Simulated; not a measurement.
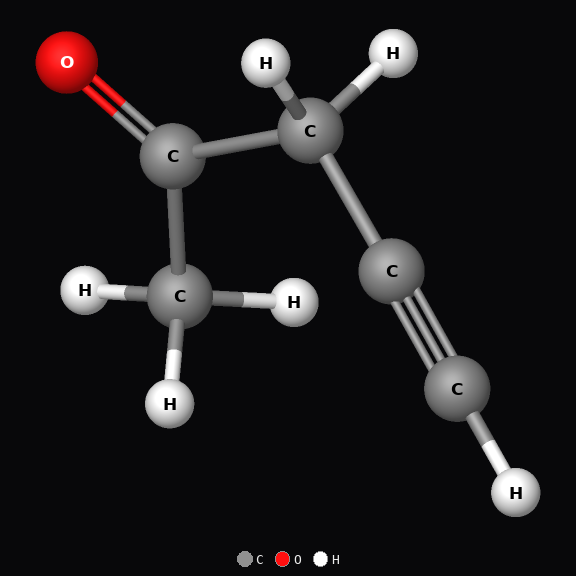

Sticks follow a distance rule. Harmonic vibrations computed with RKS PBE0-D4/def2-TZVP at a stationary point of the same level.

> Is this a minimum or a saddle point?

A minimum: no imaginary frequency, and the lowest mode lies at 40 cm⁻¹.

> How many vibrational modes are there, and where do they lie?

30 modes: 40, 138, 159, 336, 350, 461, 499, 564, 676, 689, 779, 834, 988, 1016, 1046, 1204, 1243, 1295, 1383, 1427, 1448, 1460, 1831, 2242, 3039, 3059, 3111, 3125, 3179, 3482 cm⁻¹.

Run time: the PBE0-D4/def2-TZVP vibrational analysis behind this (12 atoms in its input) took 97 s on 4 threads of Intel Xeon 6975P-C. The host was shared, so the time is rough. The program was a development build.
